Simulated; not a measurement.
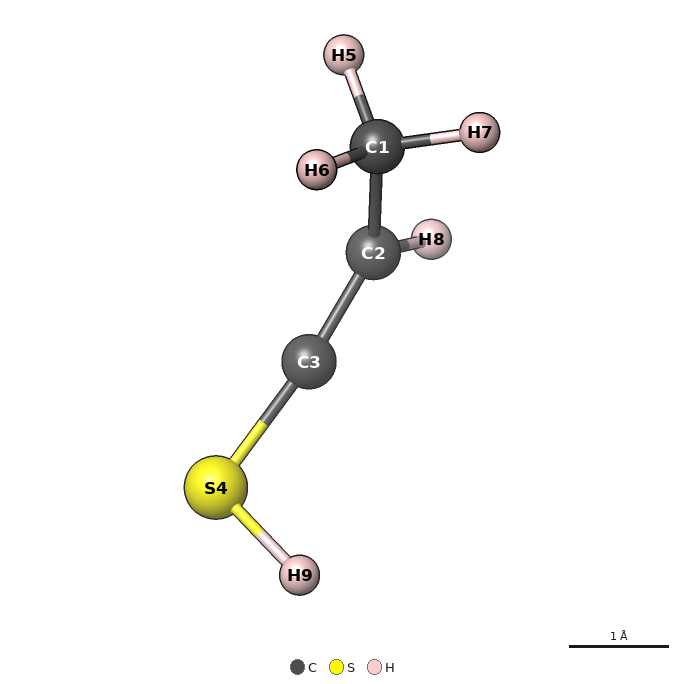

Orthographic view. Depth is shown by fading: the farther an atom, the more it takes the colour of the background. The species has charge +1 and is a spin singlet. Computed geometry: PBE0-D4/def2-TZVP optimisation. No frequency run is at hand to confirm it as a minimum.

Write a Z-matrix (Å, degrees) in the order of the atom numbers, with these reference atoms: 2 to 1; 3 to 2, 1; 4 to 3, 1, 2; 5 to 1, 2, 3; 6 to 1, 5, 2; 7 to 1, 6, 5; 8 to 2, 3, 1; 9 to 4, 3, 8.

```
C  
C    1   1.494
C    2   1.288   1   126.7
S    3   1.588   1   151.0   2  -165.7
H    1   1.093   2   108.2   3  -122.5
H    1   1.087   5   110.0   2  -123.2
H    1   1.093   6   110.0   5   118.4
H    2   1.095   3   114.9   1   179.1
H    4   1.362   3    98.7   8   101.3
```

Timing: the PBE0-D4/def2-TZVP run behind this (9 atoms in its input) took 25 s of wall time on 2 threads of Arm Neoverse V2. The host was shared, so the time is rough. The program was a development build.
